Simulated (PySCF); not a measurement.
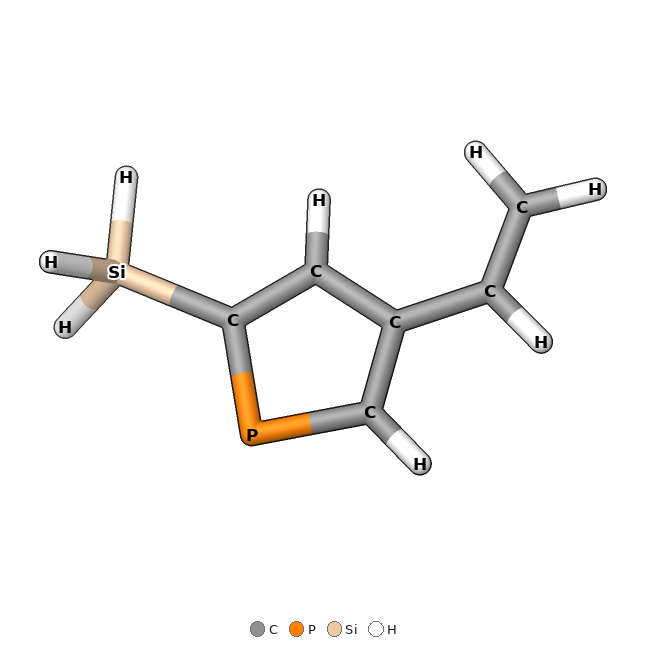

Charge −1, singlet. The geometry was computed by an optimisation with GFN2-xTB. No frequency run is at hand to confirm it as a minimum. Level of theory: CAM-B3LYP/def2-SVPD, gas phase (PySCF 2.14.0).

What does the calculation give?

The species is C₆H₈PSi⁻ (`C=Cc1c[p-]c([SiH3])c1`).
- HOMO energy (Kohn–Sham orbital): −2.02 eV
- mean static polarisability: 146.0 bohr³

The geometry is semi-empirical. Around P, Si such bond lengths and angles can be off by a tenth of an ångström or more and by several degrees, and values that hang on the shape move with them.

Timing: the TDDFT CAM-B3LYP/def2-SVPD run behind this (16 atoms in its input) needed 45 s (wall time) on one thread of Arm Neoverse V2, with a peak memory of 1 GiB. The host was shared, so the time is rough.
